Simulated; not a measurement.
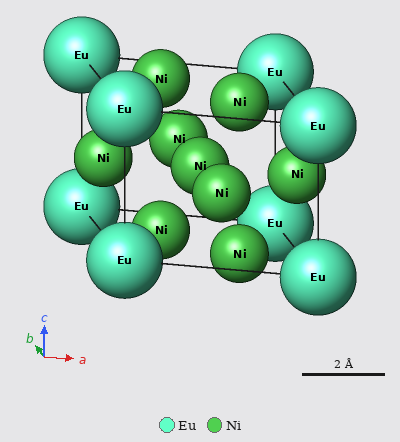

The starting structure (spheres-only view of the cell of the calculation, seen slightly off an axis). An atom can appear more than once, as a periodic image.

# Geometry relaxation of EuNi₅ (part 1 of 3)

- system: EuNi₅ (6 atoms in the cell)
- method: DFT PBEsol, scalar-relativistic, plane waves, PAW, spin-polarised

The structure was built on a prototype by a generator; it need not be a known phase. Figures and captions count atoms from 1; the log counts them from 0 in places.

## Input
```yaml
crystal:
  lattice:
    - [4.98908489, 0.0, 0.0]
    - [-2.49454244, 4.32067425, 0.0]
    - [0.0, 0.0, 3.86111787]
  atoms:
    - { symbol: Eu, position: [0.0, 0.0, 0.0], spin: 7.14 }
    - { symbol: Ni, position: [0.3333333333, 0.6666666667, 0.0], spin: -0.51 }
    - { symbol: Ni, position: [0.6666666667, 0.3333333333, 0.0], spin: -0.51 }
    - { symbol: Ni, position: [0.5, 0.0, 0.5], spin: -0.55 }
    - { symbol: Ni, position: [0.5, 0.5, 0.5], spin: -0.55 }
    - { symbol: Ni, position: [0.0, 0.5, 0.5], spin: -0.55 }
basis:
  ecutwfc: 420
kpoints:
  mp_grid: { grid: [9, 9, 8] }
hamiltonian:
  xc: pbesol
scf:
  occupations: { method: gaussian, width: 0.05 }
  lower_state_search: "off"
output:
  forces: true
  stress: true
  eigenvalues: true
  populations: true
  hubbard: { sites: [{ species: Eu, l: f }] }
  write_density: true
  write_potential: true
  elf: true
  volumetric_format: npy
magnetization:
  spin_polarized: true
relax:
  adjacent_minimum: "off"
  f_tol: 0.005
  max_steps: 80
  cell: { stress_tol: 0.05 }
```

Hardware: 8 threads of Arm Neoverse V2, 24 GiB of memory available, shared host.

Launched with:
```bash
dft run input.yaml --threads 8 --pin off --max-ram 14336MiB --backend cpu --events-out ev --progress --plain --runs-dir out
```

## What the program printed
```
Eu: projections on atomic orbitals take those of the free atom [Kr 4d10] 4f7 5s2 5p6 5d0 6s2, of charge +0.00 (hamiltonian.pseudopotentials.projection_atoms); the dataset's partial waves leave at most 1.0e-3 of an orbital's norm unspanned inside its sphere
Engine: dft, aarch64-unknown-linux-gnu
Pseudopotentials: kind: paw
Pseudopotential: Eu, paw, valence charge 17, recommended cutoff 420 eV (normal), Eu.paw
Pseudopotential: Ni, paw, valence charge 18, recommended cutoff 420 eV (normal), Ni.paw
Functional definition: PBEsol
  exchange = pbesol_x
  correlation = pbesol_c
Crystal: 6 atoms, lattice volume = 83.231 Å³
Basis set: ecut = 420 eV, 1651 PW (Γ), exchange–correlation on 72×72×54 points (8 copies of the dense FFT grid, shifted against one another)
Bands: 71, of which v1, the nominal top of the filled ones, is band 54 counted from 1 (53 counted from 0)
Symmetry: 24 space group operations
Space group: P6/mmm (ITA 191), of the structure as read, at distance tolerance 4.4e-5 Å
Magnetic group: BNS 191.233 (UNI 1463), of the structure as read, at distance tolerance 4.4e-5 Å
k-points: 60 of 648
Non-local potential: Eu, projectors of the file, l = 0: 3, l = 1: 2, l = 2: 2, l = 3: 3
Non-local potential: Ni, projectors of the file, l = 0: 3, l = 1: 2, l = 2: 3, l = 3: 1
PAW form: soft (Blöchl's): semilocal exchange-correlation on the pseudo side does not see the compensation charge
PAW frozen core: Eu, regenerated for the run's functional, and the local potential with it (the file was generated under x = pbe(κ = 0.804, μ = 0.2195149727645171), c = pbe(β = 0.06672455060314922))
PAW frozen core: Ni, regenerated for the run's functional, and the local potential with it (the file was generated under x = pbe(κ = 0.804, μ = 0.2195149727645171), c = pbe(β = 0.06672455060314922))
PAW one-centre angular grid: Eu, 590 points (default); XC on 64 Gauss nodes
PAW one-centre angular grid: Ni, 590 points (default); XC on 64 Gauss nodes
Initial density: superposition of atomic densities (chi_scale 0.1, normalization cell)
Starting moments: Σ|m| = 9.81 μB on 6 of 6 sites
Initial wavefunctions: pseudopotential atomic-orbital guess
Functional: x = pbesol(κ = 0.804, μ = 0.12345679012345678), c = pbesol(β = 0.046)
SCF iter   1: F=—  HF=-37691.495970 eV  |F-HF|=—  |Δ(HF+E_count)|=         —  Δρ=2.57e-1 (↑2.57e-1 ↓1.74e-1)  dr2=1.65e2  dr2_m=5.38e0  M=2.963 μB ∫|m|=4.170 μB  β_m=0.30  ethr=3.10e-3  ⟨swp⟩=5.6  Hψ=27278  notcnv=0  defer=64
preconditioner: auto → Kerker (q_TF=auto, 2.845 Å⁻¹)  [metal: Δε(μ)=0.001 eV  Ē_g=8.684 eV  σ=0.050 eV  W_gap=0.02  n_scr=26 (ndim 8)  ℏωp=32.8 eV  f_vac=0.000  D(μ)=41.85/eV (n_scr^D=1228)]
spin=Collinear: Kerker preconditioning applied to the charge; magnetization (m = ρ↑ − ρ↓) channel mixes plain (no charge-response kernel on spin).
SCF iter   2: F=—  HF=-37752.944058 eV  |F-HF|=—  |Δ(HF+E_count)|=    6.14e1  Δρ=6.63e-1 (↑4.38e-1 ↓6.63e-1)  dr2=9.68e2  dr2_m=2.31e1  M=-3.099 μB ∫|m|=4.382 μB  β_m=0.30  ethr=3.10e-3  ⟨swp⟩=3.9  Hψ=23954  notcnv=0  defer=981
SCF iter   3: F=—  HF=-37688.049973 eV  |F-HF|=—  |Δ(HF+E_count)|=    6.49e1  Δρ=2.23e-1 (↑2.23e-1 ↓2.22e-1)  dr2=2.75e0  dr2_m=3.73e1  M=4.575 μB ∫|m|=8.498 μB  β_m=0.30  ethr=3.10e-3  ⟨swp⟩=4.5  Hψ=21162  notcnv=0  defer=937
SCF iter   4: F=—  HF=-37689.096979 eV  |F-HF|=—  |Δ(HF+E_count)|=    1.05e0  Δρ=1.94e-1 (↑1.94e-1 ↓1.60e-1)  dr2=1.55e0  dr2_m=2.37e1  M=4.691 μB ∫|m|=9.203 μB  β_m=0.30  ethr=2.57e-3  ⟨swp⟩=3.2  Hψ=11708  notcnv=0  defer=1055
SCF iter   5: F=—  HF=-37689.855106 eV  |F-HF|=—  |Δ(HF+E_count)|=   7.58e-1  Δρ=1.16e-1 (↑5.64e-2 ↓1.16e-1)  dr2=1.07e1  dr2_m=4.22e0  M=4.232 μB ∫|m|=7.753 μB  β_m=0.30  ethr=1.45e-3  ⟨swp⟩=3.1  Hψ=13708  notcnv=0  defer=1192
SCF iter   6: F=—  HF=-37689.808242 eV  |F-HF|=—  |Δ(HF+E_count)|=   4.69e-2  Δρ=9.72e-2 (↑7.83e-2 ↓9.72e-2)  dr2=4.95e-1  dr2_m=5.73e0  M=4.518 μB ∫|m|=8.900 μB  β_m=1.00  ethr=1.45e-3  ⟨swp⟩=2.7  Hψ=9104  notcnv=0  defer=1192
SCF iter   7: F=—  HF=-37688.933693 eV  |F-HF|=—  |Δ(HF+E_count)|=   8.75e-1  Δρ=5.58e-2 (↑5.58e-2 ↓1.75e-2)  dr2=1.90e0  dr2_m=8.81e-1  M=4.841 μB ∫|m|=9.624 μB  β_m=1.00  ethr=4.62e-4  ⟨swp⟩=3.3  Hψ=14345  notcnv=0  defer=1153
SCF iter   8: F=—  HF=-37689.268446 eV  |F-HF|=—  |Δ(HF+E_count)|=   3.35e-1  Δρ=2.21e-2 (↑2.21e-2 ↓4.87e-3)  dr2=6.04e-1  dr2_m=7.87e-2  M=4.716 μB ∫|m|=9.589 μB  β_m=0.30  ethr=4.62e-4  ⟨swp⟩=2.7  Hψ=11803  notcnv=0  defer=1195
Mixer restart at iter 8: flushing history
spin-set hold released at iteration 8 (site moments contracting): the magnetisation degrees of freedom join the quasi-Newton model from the next iteration; the mixer history was flushed
SCF iter   9: F=—  HF=-37690.089225 eV  |F-HF|=—  |Δ(HF+E_count)|=   8.21e-1  Δρ=1.69e-1 (↑1.69e-1 ↓1.34e-2)  dr2=2.67e1  dr2_m=5.33e0  M=4.032 μB ∫|m|=7.078 μB  β_m=0.13  ethr=4.62e-4  ⟨swp⟩=3.5  Hψ=14070  notcnv=0  defer=1267  recentre
SCF iter  10: F=—  HF=-37689.674329 eV  |F-HF|=—  |Δ(HF+E_count)|=   4.15e-1  Δρ=4.00e-2 (↑4.00e-2 ↓8.99e-3)  dr2=1.86e0  dr2_m=2.56e-1  M=4.828 μB ∫|m|=9.707 μB  β_m=0.04  ethr=4.62e-4  ⟨swp⟩=3.6  Hψ=15894  notcnv=0  defer=1191
SCF iter  11: F=—  HF=-37689.805207 eV  |F-HF|=—  |Δ(HF+E_count)|=   1.31e-1  Δρ=3.02e-2 (↑3.02e-2 ↓5.19e-3)  dr2=1.05e0  dr2_m=1.47e-1  M=4.757 μB ∫|m|=9.648 μB  β_m=0.04  ethr=4.62e-4  ⟨swp⟩=2.5  Hψ=9569  notcnv=0  defer=1199
SCF iter  12: F=—  HF=-37690.051572 eV  |F-HF|=—  |Δ(HF+E_count)|=   2.46e-1  Δρ=2.55e-2 (↑2.55e-2 ↓4.12e-3)  dr2=7.50e-1  dr2_m=1.01e-1  M=4.713 μB ∫|m|=9.615 μB  β_m=0.25  ethr=4.62e-4  ⟨swp⟩=2.4  Hψ=8630  notcnv=0  defer=1204
SCF iter  13: F=—  HF=-37690.244711 eV  |F-HF|=—  |Δ(HF+E_count)|=   1.93e-1  Δρ=6.85e-3 (↑6.85e-3 ↓3.20e-3)  dr2=3.22e-2  dr2_m=9.22e-3  M=4.600 μB ∫|m|=9.326 μB  β_m=0.29  ethr=4.62e-4  ⟨swp⟩=3.0  Hψ=13638  notcnv=0  defer=1255
SCF iter  14: F=—  HF=-37690.243686 eV  |F-HF|=—  |Δ(HF+E_count)|=   1.03e-3  Δρ=7.37e-3 (↑7.37e-3 ↓1.89e-3)  dr2=5.03e-2  dr2_m=1.08e-2  M=4.617 μB ∫|m|=9.421 μB  β_m=0.29  ethr=3.01e-5  ⟨swp⟩=2.1  Hψ=11558  notcnv=0  defer=1281
SCF iter  15: F=—  HF=-37690.245385 eV  |F-HF|=—  |Δ(HF+E_count)|=   1.70e-3  Δρ=9.82e-3 (↑9.82e-3 ↓1.05e-3)  dr2=9.12e-2  dr2_m=1.79e-2  M=4.617 μB ∫|m|=9.475 μB  β_m=0.27  ethr=3.01e-5  ⟨swp⟩=2.3  Hψ=11569  notcnv=0  defer=1281
SCF iter  16: F=—  HF=-37690.243222 eV  |F-HF|=—  |Δ(HF+E_count)|=   2.16e-3  Δρ=5.69e-3 (↑5.69e-3 ↓9.72e-4)  dr2=3.07e-2  dr2_m=6.52e-3  M=4.608 μB ∫|m|=9.426 μB  β_m=0.56  ethr=3.01e-5  ⟨swp⟩=1.6  Hψ=8280  notcnv=0  defer=1281
SCF iter  17: F=—  HF=-37690.242967 eV  |F-HF|=—  |Δ(HF+E_count)|=   2.55e-4  Δρ=3.29e-3 (↑3.29e-3 ↓4.86e-4)  dr2=9.10e-3  dr2_m=2.34e-3  M=4.598 μB ∫|m|=9.421 μB  β_m=0.48  ethr=2.87e-5  ⟨swp⟩=1.2  Hψ=7466  notcnv=0  defer=1281
SCF iter  18: F=—  HF=-37690.242737 eV  |F-HF|=—  |Δ(HF+E_count)|=   2.30e-4  Δρ=1.59e-3 (↑1.59e-3 ↓1.96e-4)  dr2=2.21e-3  dr2_m=5.08e-4  M=4.590 μB ∫|m|=9.410 μB  β_m=0.65  ethr=8.51e-6  ⟨swp⟩=1.3  Hψ=7972  notcnv=0  defer=1281
SCF iter  19: F=—  HF=-37690.242695 eV  |F-HF|=—  |Δ(HF+E_count)|=   4.18e-5  Δρ=5.28e-4 (↑5.28e-4 ↓1.45e-4)  dr2=2.00e-4  dr2_m=6.76e-5  M=4.588 μB ∫|m|=9.402 μB  β_m=0.73  ethr=2.07e-6  ⟨swp⟩=1.3  Hψ=7786  notcnv=0  defer=1281
SCF iter  20: F=—  HF=-37690.242697 eV  |F-HF|=—  |Δ(HF+E_count)|=   1.19e-6  Δρ=1.37e-4 (↑1.37e-4 ↓2.76e-5)  dr2=1.69e-5  dr2_m=3.50e-6  M=4.586 μB ∫|m|=9.397 μB  β_m=0.86  ethr=1.87e-7  ⟨swp⟩=1.8  Hψ=8521  notcnv=0  defer=1281
SCF iter  21: F=—  HF=-37690.242691 eV  |F-HF|=—  |Δ(HF+E_count)|=   5.66e-6  Δρ=7.64e-5 (↑7.64e-5 ↓3.11e-5)  dr2=8.16e-6  dr2_m=6.29e-7  M=4.586 μB ∫|m|=9.398 μB  β_m=0.73  ethr=1.58e-8  ⟨swp⟩=2.4  Hψ=11853  notcnv=0  defer=1283
SCF iter  22: F=—  HF=-37690.242691 eV  |F-HF|=—  |Δ(HF+E_count)|=   2.01e-7  Δρ=5.96e-5 (↑5.96e-5 ↓2.37e-5)  dr2=4.27e-6  dr2_m=2.96e-7  M=4.586 μB ∫|m|=9.399 μB  β_m=0.54  ethr=7.62e-9  ⟨swp⟩=2.1  Hψ=9823  notcnv=0  defer=1283
SCF iter  23: F=—  HF=-37690.242690 eV  |F-HF|=—  |Δ(HF+E_count)|=   2.35e-7  Δρ=2.12e-5 (↑2.12e-5 ↓5.87e-6)  dr2=4.01e-7  dr2_m=7.14e-8  M=4.586 μB ∫|m|=9.399 μB  β_m=0.77  ethr=3.99e-9  ⟨swp⟩=1.3  Hψ=7342  notcnv=0  defer=1283
iter 24 did not close the SCF: its close was put off until two iterations running show no level that it waits for move by more than its bar (scf_convergence_deferred on its scf_iter line)
SCF iter  24: F=-37690.242690 eV  HF=-37690.242690 eV  |F-HF|=4.82e-8  |Δ(HF+E_count)|=   1.76e-8  Δρ=5.90e-6 (↑5.90e-6 ↓1.41e-6)  dr2=4.93e-8  dr2_m=6.08e-9  M=4.586 μB ∫|m|=9.399 μB  β_m=0.80  ethr=9.35e-11  ⟨swp⟩=15.7  Hψ=68973  notcnv=0
SCF iter  25: F=—  HF=-37690.242690 eV  |F-HF|=—  |Δ(HF+E_count)|=   1.76e-9  Δρ=1.16e-5 (↑1.16e-5 ↓2.27e-6)  dr2=1.41e-7  dr2_m=2.13e-8  M=4.586 μB ∫|m|=9.399 μB  β_m=0.52  ethr=4.61e-11  ⟨swp⟩=1.2  Hψ=7333  notcnv=0  recentre
SCF iter  26: F=-37690.242690 eV  HF=-37690.242690 eV  |F-HF|=6.34e-8  |Δ(HF+E_count)|=   2.95e-9  Δρ=7.77e-6 (↑7.77e-6 ↓7.10e-7)  dr2=6.10e-8  dr2_m=1.12e-8  M=4.586 μB ∫|m|=9.399 μB  ethr=4.61e-11  ⟨swp⟩=6.7  Hψ=47094  notcnv=0
SCF 1 converged in 26 iterations: F = -37690.242690 eV  dr2 = 6.10e-8
  greatest PAW one-centre occupation: 1.001 electrons in one spin orbital (limit 2), on the Ni atom at site 2 (counted from 0), in its partial waves of l = 1
relax step   1: F+E_penalty+E_count = -37690.24269042 eV  Δ(F+E_penalty+E_count) = +0.000e0 eV  max|allowed force component| = 3.084e-17 eV/Å  Δτ_max = 0.0000 Å  P = -5.045 GPa  Ω = 83.231 Å³  (26 SCF iters, dr2 threshold 1.00e-7 eV, accepted)
Crystal: 6 atoms, lattice volume = 80.758 Å³
Basis set: ecut = 420 eV, 1639 PW (Γ), exchange–correlation on 72×72×54 points (8 copies of the dense FFT grid, shifted against one another)
Initial density: handed on by an earlier stage of this run
Starting moments: Σ|m| = 9.81 μB on 6 of 6 sites; this step starts from the density that it was given
Initial wavefunctions: those handed on with the density
iter 1 solved again at ethr=4.85e-4 eV; its pass at ethr=3.10e-3 eV (dr2=5.18e-1 eV) is discarded
```

Time and hardware: the PBEsol cell relaxation behind this (6 atoms in its input) took 58 s on 8 threads of Arm Neoverse V2. The machine was shared with other jobs. The program was a development build.
